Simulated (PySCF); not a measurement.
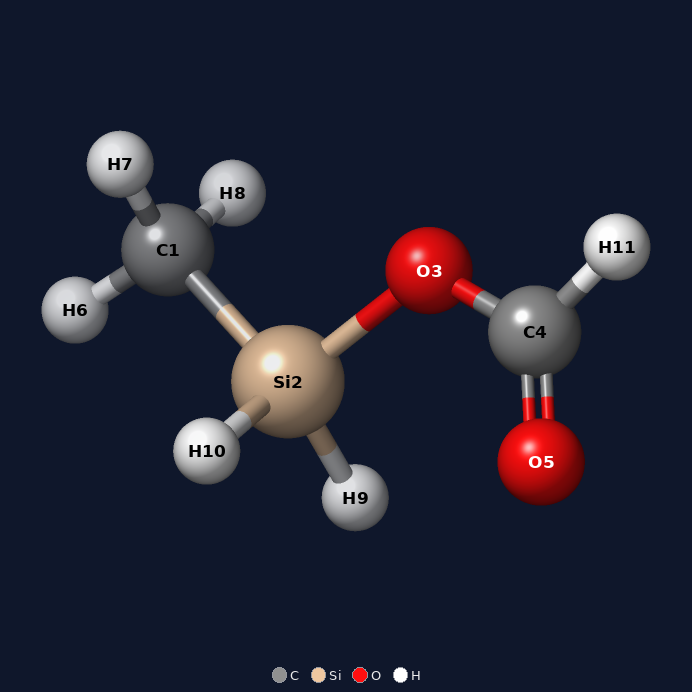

Computed geometry: PBE0-D3(BJ)/def2-SVP optimisation. No frequency run is at hand to confirm it as a minimum.

How are the neighbours of atom 3 arranged?

Answer. O3 has 2 neighbours (Si2 at 1.73, C4 at 1.33 Å); the arrangement is bent.

How are the neighbours of atom 2 arranged?

Answer. Si2 has 4 neighbours (C1 at 1.86, O3 at 1.73, H9 at 1.49, H10 at 1.49 Å); the arrangement is tetrahedral.

How are the neighbours of atom 4 arranged?

Answer. C4 has 3 neighbours (O3 at 1.33, O5 at 1.20, H11 at 1.11 Å); the arrangement is trigonal planar.

Describe the coordination of atom 1.

Answer. C1 has 4 neighbours (Si2 at 1.86, H6 at 1.10, H7 at 1.10, H8 at 1.10 Å); the arrangement is tetrahedral.

What is the dihedral angle Si2–O3–C4–O5?

Answer. 0° in size, that is syn (eclipsed).

Time and hardware: the PBE0-D3(BJ)/def2-SVP geometry optimisation behind this (11 atoms in its input) took 25 s (wall time) on one thread (processor not recorded).
